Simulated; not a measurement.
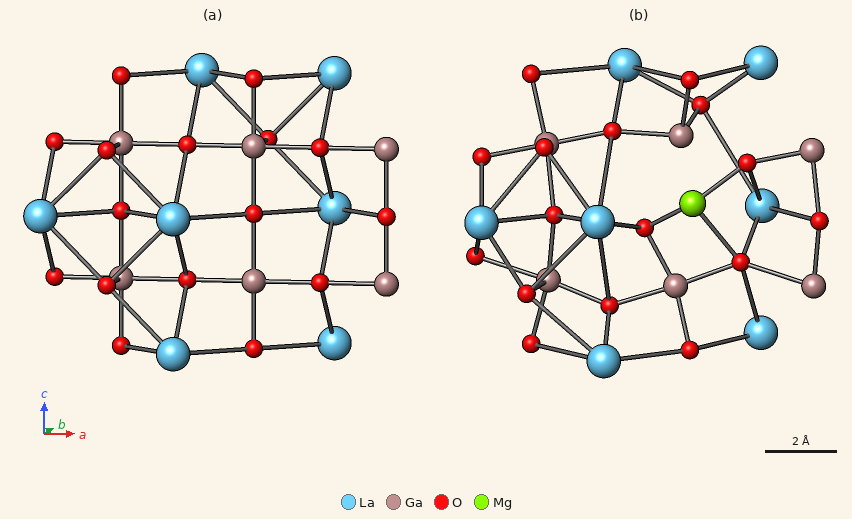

Left: perfect LaGaO3. Right: the same region with a pair of point defects, after relaxing the atoms in a supercell of 40 sites. The picture is a ball-and-stick view of the atoms within 5.4 Å of one point, in a slice 3.4 Å thick across the line of sight, seen slightly off an axis.

The calculation used an electronic-structure code, DFT, PBEsol, PAW, plane waves. Set-up: plane-wave cutoff 420 eV; k-point mesh 1 × 1 × 1; mesh shifted by (0.25, 0.25, 0.25); no spin polarisation. Fermi-Dirac smearing of 0.01 eV. The axes drawn are those of the host's conventional cell.

### What kind of defect was made?

An oxygen atom is replaced by magnesium and an extra oxygen atom is put between the host's atoms (an interstitial), the two sites 1.9 Å apart.

The charge state of the cell is 0.

### What does the relaxation do around it?

In the host the O atom has 2 Ga at 1.93 Å; the Mg atom ends with 4 O at 1.85 to 2.16 Å. The O atom starts at a place that has, in the undisturbed host, about 4 O at 1.93 to 1.94 Å, 2 La at 1.93 Å around it and ends with 1 Mg at 1.85 Å, 1 Ga at 1.87 Å, 1 La at 2.21 Å. Of the host's atoms, an oxygen atom moves furthest from its site, by 1.02 Å. The Mg atom itself moves about 0.85 Å from where it was put, the exact value depending on how a shift of the host is counted. The O atom itself moves about 0.99 Å from where it was put, the exact value depending on how a shift of the host is counted.

Limits of the set-up: the periodic images lie only 7.7 Å apart, so the values are limited by the cell's size.

Timing: the PBEsol relaxation behind this (41 atoms in its input) took 70 s of wall time on 8 threads of Intel Xeon Platinum 8488C. Launch command: `dft run in.yaml --threads 8 --pin off --max-ram 13300MiB --runs-dir r --events-out ev --progress --plain`. The machine was shared, and the program was a development build.
